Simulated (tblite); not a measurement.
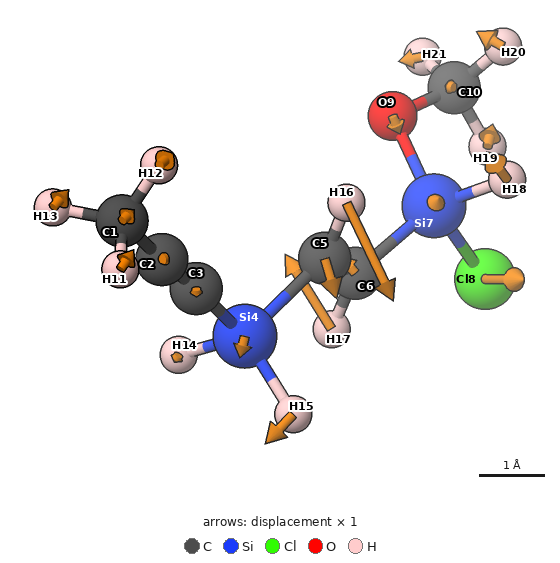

A relaxation of C₆H₁₁ClOSi₂. The starting structure is drawn; orange arrows show the displacements, at their true length. The two geometries are superimposed by the best rigid fit.

Style: ball-and-stick. Shown from a free direction.

All numbers below come from GFN2-xTB geometry optimisation, gas phase in tblite 0.8.0. 

### Which element moves most?

Hydrogen: up to 1.72 Å, against 1.22 Å for chlorine.

### Describe the change and its energy.

After 162 geometry steps the energy has fallen by 20.3 kcal/mol. H16 moves most after the best rigid fit: 1.72 Å. By element the largest moves are H 1.72 Å, Cl 1.22 Å, C 0.68 Å, Si 0.37 Å, O 0.35 Å. Among the contacts that change: Si7–O9 1.707 → 1.620 Å, Si7–Cl8 2.108 → 2.035 Å, C6–Si7 1.825 → 1.873 Å, C1–H11 1.133 → 1.090 Å. Bond angles that change, for instance: Si7–O9–C10 106.3° → 129.2°, C6–Si7–O9 114.6° → 102.8°, Si4–C5–C6 116.3° → 125.1°. Among other motions, groups turn about C6–Si7 by about 85°, Si4–C5 by about 60°. The run took 2.6 s on 1 thread of Intel(R) Xeon(R) Platinum 8488C, with other jobs on the host.
